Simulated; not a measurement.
**Run report: ZrHg3, single-point calculation**

The run: single-point calculation of ZrHg3 (Pm-3m, 4 atoms in the cell). Method and program: DFT, LDA, plane waves, PAW, spin-orbit coupling.

The structure was built on a prototype by a generator; it need not be a known phase. Figures and captions count atoms from 1; the log counts them from 0 in places.

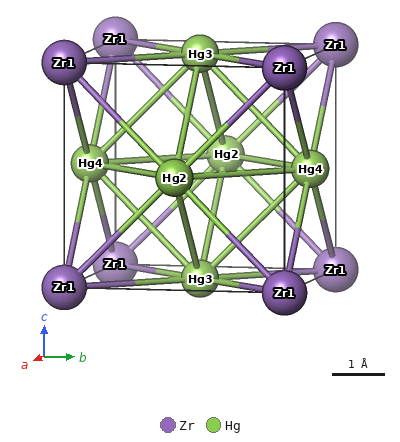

**Figure 1.** The input geometry (ball-and-stick view of the cell of the calculation, seen slightly off an axis; atoms are numbered from 1 in the order of the input). Near neighbours in the crystal (not all of them lie inside the picture): Zr has 12 Hg at 3.09 Å; Hg has 8 Hg at 3.09 Å and 4 Zr at 3.09 Å.

**The input**
```yaml
crystal:
  lattice:
    - [4.365200707, 0.0, 0.0]
    - [0.0, 4.365200707, 0.0]
    - [0.0, 0.0, 4.365200707]
  atoms:
    - { symbol: Zr, position: [0.0, 0.0, 0.0] }
    - { symbol: Hg, position: [0.0, 0.5, 0.5] }
    - { symbol: Hg, position: [0.5, 0.5, 0.0] }
    - { symbol: Hg, position: [0.5, 0.0, 0.5] }
basis:
  ecutwfc: 420
  ecutrho_ratio: 4
kpoints:
  mp_grid: { grid: [6, 6, 6] }
hamiltonian:
  xc: lda
scf:
  occupations: { method: gaussian, width: 0.05 }
  algorithm: density_mixing
  initial_density: { chi_scale: 0.0 }
output:
  forces: true
  stress: true
magnetization:
  noncollinear: true
  spin_orbit: true
```

Run on 8 threads of Arm Neoverse V1, 24 GiB of memory available, shared host.

Run as:
```bash
dft run input.yaml --threads 8 --pin off --max-ram 15360MiB --backend cpu --events-out ev --progress --plain --runs-dir out
```

**Output**
```
Engine: dft, aarch64-unknown-linux-gnu
Pseudopotentials: kind: paw_fr
Pseudopotential: Zr, paw_fr, valence charge 12, recommended cutoff 420 eV (normal), Zr.paw#standard-fr
Pseudopotential: Hg, paw_fr, valence charge 20, recommended cutoff 420 eV (normal), Hg.paw#standard-fr
Functional definition: SPW92
  exchange = slater_x
  correlation = pw_c
non-collinear run that drives no moment, with spin-orbit: no starting moment large enough to seed its density (crystal.atoms[].spin), no starting occupations that ask for one, no magnetisation constraint and no magnetic field, so the semilocal B_xc is pinned to zero
Crystal: 4 atoms, lattice volume = 83.179 Å³
Basis set: ecut = 420 eV, 1647 PW (Γ)
Bands: 88, of which v1, the nominal top of the filled ones, is band 72 counted from 1 (71 counted from 0)
Symmetry: 48 space group operations + 48 with time reversal
Magnetic group: BNS 221.93 (UNI 1595), of the structure as read, at distance tolerance 4.4e-5 Å
k-points: 20 of 216
Projection manifold: j_resolved (fully-relativistic pseudo-atomic orbitals)
Non-local potential: Zr, projectors of the file, l = 0: 3, l = 1: 4, l = 2: 4, l = 3: 4
Non-local potential: Hg, projectors of the file, l = 0: 3, l = 1: 4, l = 2: 4, l = 3: 2
PAW form: soft (Blöchl's): semilocal exchange-correlation on the pseudo side does not see the compensation charge
PAW frozen core: Zr, regenerated for the run's functional, and the local potential with it (the file was generated under x = pbe(κ = 0.804, μ = 0.2195149727645171), c = pbe(β = 0.06672455060314922))
PAW frozen core: Hg, regenerated for the run's functional, and the local potential with it (the file was generated under x = pbe(κ = 0.804, μ = 0.2195149727645171), c = pbe(β = 0.06672455060314922))
PAW one-centre angular grid: Zr, 590 points (default); XC on 64 Gauss nodes
PAW one-centre angular grid: Hg, 590 points (default); XC on 64 Gauss nodes
Initial density: superposition of atomic densities (chi_scale 0, normalization cell)
Initial wavefunctions: pseudopotential atomic-orbital guess
Functional: x = slater, c = lda
SCF iter   1: F=—  HF=-44764.924689 eV  |F-HF|=—  |Δ(HF+E_count)|=         —  Δρ=5.30e-2  dr2=4.21e0  dr2_m=0.00e0 (ungated)  ethr=3.10e-3  |M|=0.00e0 ∫|m|=0.00e0 μB  |m|>n=0.0e0 m-floor=0.0e0 τ_xc=0.0e0  β_m=0.30  ⟨swp⟩=5.8  Hψ=3615  notcnv=0  defer=38
preconditioner: auto → Kerker (q_TF=auto, 2.663 Å⁻¹)  [metal: Δε(μ)=0.021 eV  Ē_g=10.817 eV  σ=0.050 eV  W_gap=0.22  n_scr=26 (ndim 8)  ℏωp=27.0 eV  f_vac=0.000  D(μ)=5.55/eV (n_scr^D=56)]
spin=Noncollinear: Kerker preconditioning applied to the charge; magnetization (m_x, m_y, m_z) channels mix plain (no charge-response kernel on spin).
SCF iter   2: F=—  HF=-44764.345962 eV  |F-HF|=—  |Δ(HF+E_count)|=   5.79e-1  Δρ=3.51e-2  dr2=1.89e0  dr2_m=0.00e0 (ungated)  ethr=3.10e-3  |M|=0.00e0 ∫|m|=0.00e0 μB  |m|>n=0.0e0 m-floor=0.0e0 τ_xc=0.0e0  β_m=0.58  ⟨swp⟩=1.6  Hψ=1040  notcnv=0  defer=138
SCF iter   3: F=—  HF=-44763.836616 eV  |F-HF|=—  |Δ(HF+E_count)|=   5.09e-1  Δρ=8.55e-3  dr2=6.87e-2  dr2_m=0.00e0 (ungated)  ethr=2.63e-3  |M|=0.00e0 ∫|m|=0.00e0 μB  |m|>n=0.0e0 m-floor=0.0e0 τ_xc=0.0e0  β_m=0.79  ⟨swp⟩=2.0  Hψ=1252  notcnv=0  defer=166
SCF iter   4: F=—  HF=-44763.820573 eV  |F-HF|=—  |Δ(HF+E_count)|=   1.60e-2  Δρ=1.90e-3  dr2=6.95e-3  dr2_m=0.00e0 (ungated)  ethr=9.55e-5  |M|=0.00e0 ∫|m|=0.00e0 μB  |m|>n=0.0e0 m-floor=0.0e0 τ_xc=0.0e0  β_m=0.89  ⟨swp⟩=2.7  Hψ=1671  notcnv=0  defer=174
SCF iter   5: F=—  HF=-44763.818178 eV  |F-HF|=—  |Δ(HF+E_count)|=   2.39e-3  Δρ=6.63e-4  dr2=9.51e-4  dr2_m=0.00e0 (ungated)  ethr=9.65e-6  |M|=0.00e0 ∫|m|=0.00e0 μB  |m|>n=0.0e0 m-floor=0.0e0 τ_xc=0.0e0  β_m=0.95  ⟨swp⟩=2.2  Hψ=1149  notcnv=0  defer=174
SCF iter   6: F=—  HF=-44763.817893 eV  |F-HF|=—  |Δ(HF+E_count)|=   2.86e-4  Δρ=2.73e-4  dr2=7.12e-5  dr2_m=0.00e0 (ungated)  ethr=1.32e-6  |M|=0.00e0 ∫|m|=0.00e0 μB  |m|>n=0.0e0 m-floor=0.0e0 τ_xc=0.0e0  β_m=0.97  ⟨swp⟩=2.0  Hψ=1188  notcnv=0  defer=174
SCF iter   7: F=—  HF=-44763.817887 eV  |F-HF|=—  |Δ(HF+E_count)|=   5.36e-6  Δρ=6.27e-5  dr2=3.83e-6  dr2_m=0.00e0 (ungated)  ethr=9.88e-8  |M|=0.00e0 ∫|m|=0.00e0 μB  |m|>n=0.0e0 m-floor=0.0e0 τ_xc=0.0e0  β_m=0.99  ⟨swp⟩=2.1  Hψ=1221  notcnv=0  defer=174
SCF iter   8: F=—  HF=-44763.817887 eV  |F-HF|=—  |Δ(HF+E_count)|=   3.65e-7  Δρ=1.22e-5  dr2=1.13e-7  dr2_m=0.00e0 (ungated)  ethr=5.32e-9  |M|=0.00e0 ∫|m|=0.00e0 μB  |m|>n=0.0e0 m-floor=0.0e0 τ_xc=0.0e0  β_m=0.99  ⟨swp⟩=2.0  Hψ=1200  notcnv=0  defer=174
SCF iter   9: F=-44763.817887 eV  HF=-44763.817887 eV  |F-HF|=8.80e-10  |Δ(HF+E_count)|=   5.86e-9  Δρ=2.29e-6  dr2=4.81e-9  dr2_m=0.00e0 (ungated)  ethr=1.39e-10  |M|=0.00e0 ∫|m|=0.00e0 μB  |m|>n=0.0e0 m-floor=0.0e0 τ_xc=0.0e0  ⟨swp⟩=3.0  Hψ=2253  notcnv=0
SCF 1 converged in 9 iterations: F = -44763.817887 eV  dr2 = 4.81e-9
  greatest PAW one-centre occupation: 1.000 electrons in one spin orbital (limit 2), on the Hg atom at site 3 (counted from 0), in its partial waves of l = 0
```

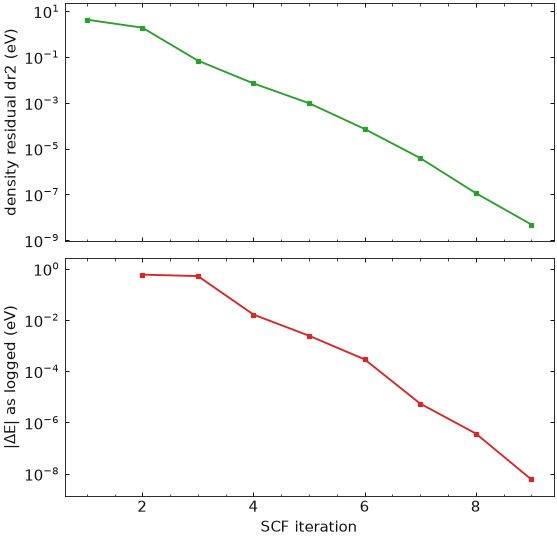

**Figure 2.** Convergence of the self-consistent field: density residual dr2 and size of the energy change against the SCF iteration. The residual falls at every step.

```
SCF converged after 9 iterations
Magnetization: |M| = 0.0000 μB,  M = (+0.0000, +0.0000, +0.0000) μB
Absolute magnetization: 0.0000 μB (∫|m|)
  site 0: m = (+0.0000, +0.0000, +0.0000) μB, |m| = 0.0000 μB  (R = 1.27 Å)
  site 1: m = (+0.0000, +0.0000, +0.0000) μB, |m| = 0.0000 μB  (R = 1.27 Å)
  site 2: m = (+0.0000, +0.0000, +0.0000) μB, |m| = 0.0000 μB  (R = 1.27 Å)
  site 3: m = (+0.0000, +0.0000, +0.0000) μB, |m| = 0.0000 μB  (R = 1.27 Å)
Free energy (F): -44763.817887 eV
Harris-Foulkes:  -44763.817887 eV  (|F-HF|=8.80e-10)
Internal energy: -44763.810099 eV  (E = F + TS)
E sigma→0 (E₀):  -44763.813993 eV
Entropy (-TS):   -0.007788 eV (-1.947 meV/atom)
Fermi energy:    16.785469 eV
--- Per-component energies (eV) ---
  E_band       = -1151.943873
  E_kinetic    = 2147.286321
  E_local      = -7788.432402  (includes V_loc(G=0)·N_el)
  E_nonlocal   = 274.121992
  E_hartree    = 3298.569722
  E_xc         = -821.897359
  E_vxc        = -982.640164  (∫ρ·V_xc dr)
  E_paw        = -31896.564833  (= ΣΔE_a)
  E_vpaw       = -1399.420737  (= ΣTr[D̂ρ^β])
  E_aug_tail   = 0.002407  (compensation charges beyond the density's cutoff)
  E_ewald      = -9979.024107
  E_core_change = 2.128159  (= ΣΔE_core)
  E_smearing   = -0.007788  (= −TS)
  E_closure    = -0.000000  (closes the sum)
  Σ components = -44763.817887   (vs F -44763.817887, Δ=0.00e0)
--- Forces (eV/Å), atoms counted from 1 ---
  atom   1  Zr    -0.00000000     0.00000000     0.00000000
  atom   2  Hg     0.00000000    -0.00000000    -0.00000000
  atom   3  Hg     0.00000000    -0.00000000    -0.00000000
  atom   4  Hg     0.00000000    -0.00000000     0.00000000
  max |Σ_I F_I| component: 1.69e-28 eV/Å
--- Stress (GPa, compression-positive) ---
       -4.767281       0.000000       0.000000
       -0.000000      -4.767281      -0.000000
        0.000000      -0.000000      -4.767281
  P = ⅓ Tr σ = -4.7673 GPa (-47.673 kbar)
```

**Key numbers**

```tsv
quantity	value
outcome	converged
space group (tolerance 0.01 Å)	Pm-3m (221)
electrons treated	72
free energy	−44763.8179 eV
Fermi energy	16.785 eV
net moment of the cell	0.00 μB
integrated absolute moment	0.00 μB
pressure	−4.77 GPa
largest force (length of the vector)	under 0.001 eV/Å
wall time	4.1 s (CPU time 29 s)
peak memory	1.1 GiB
```

**Remarks**

Settings chosen away from the usual ones: scf.algorithm = "density_mixing", scf.initial_density.chi_scale = 0.0, hamiltonian.xc = "lda".
